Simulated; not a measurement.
## Geometry relaxation, with input and output: BF$_{2}$

BF$_{2}$, multiplicity 2, computed with r2SCAN/def2-SVP, UKS.

Figures and captions count atoms from 1; the log counts them from 0 in places.

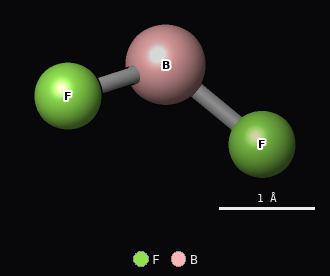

The starting structure (ball-and-stick view, seen at a tilt).

Summary

```json
{"quantity": "outcome", "value": "converged"}
{"quantity": "total energy", "value": "−224.296326 hartree"}
{"quantity": "basis functions", "value": "42"}
{"quantity": "largest force", "value": "0.005 eV/Å"}
{"quantity": "⟨S²⟩", "value": "0.753"}
{"quantity": "SCF solution under orbital rotations", "value": "stable"}
{"quantity": "dipole moment", "value": "0.24 D"}
{"quantity": "hardware", "value": "1 thread of Intel Xeon @ 2.90GHz (Ice Lake), 64 GiB of memory available, shared host"}
{"quantity": "wall time", "value": "5.1 s"}
{"quantity": "peak memory", "value": "0.13 GiB"}
```

Input
```yaml
crystal:
  periodic: [false, false, false]
  atoms:
    - {symbol: F, position_ang: [1.644600, -1.936200, 1.091800]}
    - {symbol: B, position_ang: [0.585700, -1.261700, 0.687700]}
    - {symbol: F, position_ang: [-0.607700, -1.793900, 0.922400]}
basis:
  gaussian: {orbitals: def2-SVP}
hamiltonian: {xc: r2scan}
magnetization: {spin_polarized: true, initial_magnetization: 1}
relax: {}
```

Launch command:
```bash
dft run input.yaml --threads 1 --pin off --max-ram 3480MiB --events-out events.jsonl --progress --plain --runs-dir runs
```

The program's output
```
The last accepted step is kept in runs//last_step.txt (removed where the run ends without a failure and the disk answers)
Functional definition: r2SCAN
  name "r2SCAN"
  parameter k0 = 0.174
  parameter k1 = 0.065
  parameter a1 = 4.9479
  exchange = r2scan_x(k0 = k0, k1 = k1, a1 = a1)
  correlation = r2scan_c
450 factors; their error is unknown
mean field evaluation 1: about -6101.9261 eV, gradient 2.3e1 eV
mean field evaluation 2: about -6098.9797 eV, gradient 3.8e1 eV
mean field evaluation 4: about -6103.4166 eV, gradient 3.9e-1 eV
mean field evaluation 8: about -6103.3981 eV, gradient 1.7e-2 eV
mean field -6103.39814436 eV, -224.2957447735 hartree, gradient 6.8e-5 eV, S^2 0.752754; 0 other end points of the search recorded, 0 dependent functions left out
the calculation of the forces begins
reference -6103.39815291 eV, -224.2957450877 hartree; 12, 11 occupied and 30, 31 virtual orbitals, 450 factors
relax step   1: F+E_penalty+E_count = -6103.39814436 eV  Δ(F+E_penalty+E_count) = +0.000e0 eV  max|allowed force component| = 7.957e-1 eV/Å  Δτ_max = 0.0000 Å  (26 SCF iters, accepted)
these checks for a lower state are left out or cut short: starts, cluster_reference, orbital_swaps, neighbouring_geometries, increment
450 factors; their error is unknown
mean field evaluation 16: about -6103.4296 eV, gradient 4.7e-3 eV
mean field -6103.41008672 eV, -224.2961836469 hartree, gradient 7.8e-6 eV, S^2 0.752719; 0 other end points of the search recorded, 0 dependent functions left out
the calculation of the forces begins
reference -6103.41009535 eV, -224.2961839643 hartree; 12, 11 occupied and 30, 31 virtual orbitals, 450 factors
relax step   2: F+E_penalty+E_count = -6103.41008672 eV  Δ(F+E_penalty+E_count) = -1.194e-2 eV  max|allowed force component| = 3.915e-1 eV/Å  Δτ_max = 0.0126 Å  (32 SCF iters, accepted)
these checks for a lower state are left out or cut short: starts, cluster_reference, orbital_swaps, neighbouring_geometries, increment
450 factors; their error is unknown
mean field -6103.41396314 eV, -224.2963261029 hartree, gradient 8.0e-6 eV, S^2 0.752687; 0 other end points of the search recorded, 0 dependent functions left out
the calculation of the forces begins
reference -6103.41397186 eV, -224.2963264233 hartree; 12, 11 occupied and 30, 31 virtual orbitals, 450 factors
relax step   3: F+E_penalty+E_count = -6103.41396314 eV  Δ(F+E_penalty+E_count) = -3.876e-3 eV  max|allowed force component| = 4.282e-3 eV/Å  Δτ_max = 0.0124 Å  (32 SCF iters, accepted)
450 factors; their error is unknown
mean field evaluation 32: about -6103.4140 eV, gradient 8.1e-6 eV
```

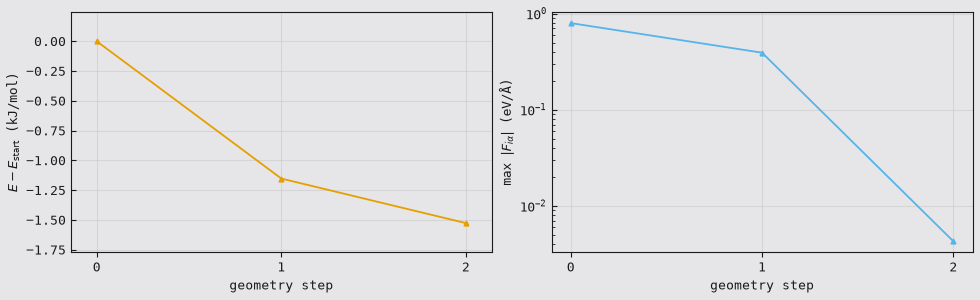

Progress of the relaxation, step by step (the first geometry is step 0 here and step 1 in the log).

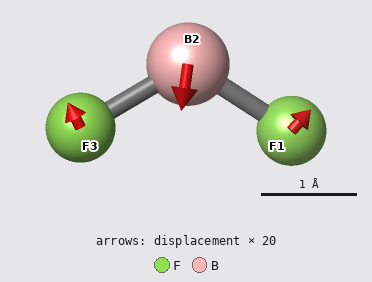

The starting structure with the displacements as red arrows, magnified 20 times (ball-and-stick view, seen at a tilt). The two geometries are laid on each other by the best rigid fit. The largest move after the best rigid fit is that of B2, 0.025 Å. Largest moves by element: B 0.025 Å, F 0.015 Å. Among the contacts that change: B2–F3 1.328 → 1.312 Å, F1–B2 1.319 → 1.312 Å. Among the angles that change: F1–B2–F3 117.6° → 120.7°. The energy falls by 1.53 kJ/mol in 2 geometry steps. The largest force component goes from 0.8 to 0.0043 eV/Å. (Atoms are counted from 1 in the order of the input.)

```
mean field -6103.41396314 eV, -224.2963261029 hartree, gradient 8.1e-6 eV, S^2 0.752687; 1 other end points of the search recorded, 0 dependent functions left out
the calculation of the forces begins
reference -6103.41397186 eV, -224.2963264233 hartree; 12, 11 occupied and 30, 31 virtual orbitals, 450 factors
Total energy: -6103.41397186 eV, -224.2963264233 hartree
Atom 0 at     1.655848    -1.926681     1.087183 Å, force    -0.000698     0.000691    -0.000398 eV/Å
Atom 1 at     0.580435    -1.283315     0.699024 Å, force    -0.003584    -0.002725     0.001306 eV/Å
Atom 2 at    -0.613683    -1.781804     0.915693 Å, force     0.004282     0.002034    -0.000909 eV/Å
Dipole moment:     0.004702     0.044371    -0.023499 e Å
```

Trajectory as extended XYZ (Å, eV, eV/Å), 3 frames, from step=1 to step=3
```
3
Properties=species:S:1:pos:R:3:forces:R:3 step=1 energy=-6103.39814
F     1.6446   -1.9362    1.0918   -0.0587   0.3407  -0.1844
B     0.5857   -1.2617    0.6877   -0.3580  -0.7957   0.4100
F    -0.6077   -1.7939    0.9224    0.4167   0.4550  -0.2257
3
Properties=species:S:1:pos:R:3:forces:R:3 step=2 energy=-6103.41009
F     1.6502   -1.9314    1.0895   -0.0269   0.1662  -0.0899
B     0.5830   -1.2726    0.6934   -0.1851  -0.3915   0.2014
F    -0.6106   -1.7878    0.9190    0.2120   0.2253  -0.1115
3
Properties=species:S:1:pos:R:3:forces:R:3 step=3 energy=-6103.41396
F     1.6558   -1.9267    1.0872   -0.0007   0.0007  -0.0004
B     0.5804   -1.2833    0.6990   -0.0036  -0.0027   0.0013
F    -0.6137   -1.7818    0.9157    0.0043   0.0020  -0.0009
```

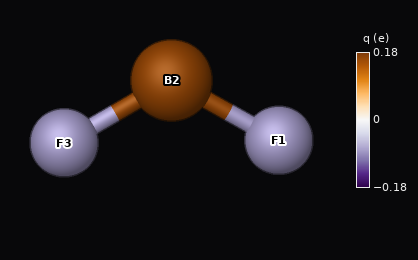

Mulliken charges, as the colour of each atom (ball-and-stick view, seen on its broad side; atoms are numbered from 1 in the order of the input). By element: F −0.08 and B +0.17 e.
